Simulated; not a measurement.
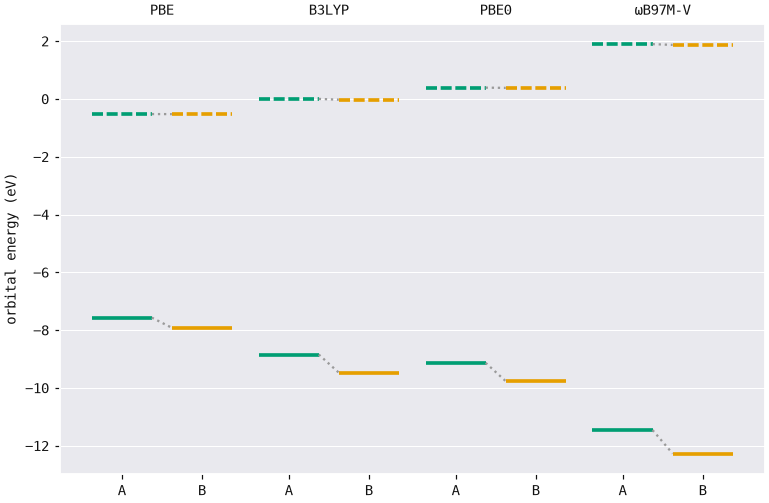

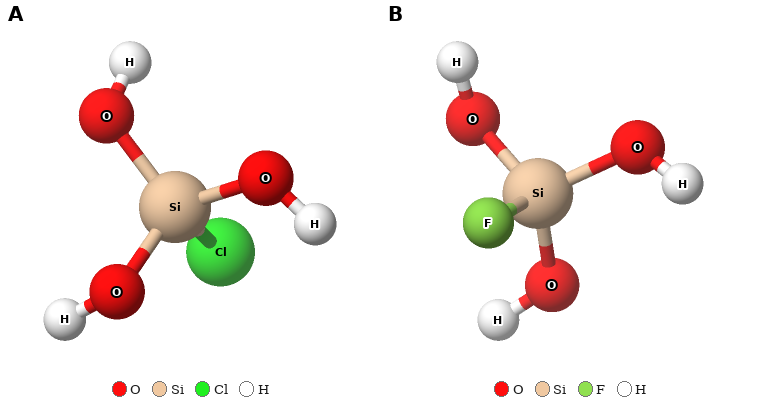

One change: A, SiH₃O₃Cl (SMILES O[Si](O)(O)Cl), becomes B, SiH₃O₃F (SMILES O[Si](O)(O)F). Cl on Si is replaced by F. HOMO (solid) and LUMO (dashed) computed in def2-TZVPP at PBE0-D4/def2-TZVP geometries, both minima by their frequencies, gas phase. Empty levels above zero depend strongly on the basis.

> What does the change do to HOMO and LUMO?

PBE: the HOMO falls by 0.35 eV, the LUMO hardly moves, and the separation goes from 7.04 to 7.39 eV. B3LYP: the HOMO falls by 0.63 eV, the LUMO falls by 0.03 eV, and the separation goes from 8.84 to 9.44 eV. PBE0: the HOMO falls by 0.63 eV, the LUMO hardly moves, and the separation goes from 9.52 to 10.15 eV. ωB97M-V: the HOMO falls by 0.81 eV, the LUMO falls by 0.03 eV, and the separation goes from 13.35 to 14.14 eV.

> Do the functionals agree on the effect?

They agree on the direction for both levels; the HOMO shift lies between −0.81 and −0.35 eV and the LUMO shift between −0.03 and 0.00 eV, while the separations themselves differ by up to 6.7 eV between functionals.
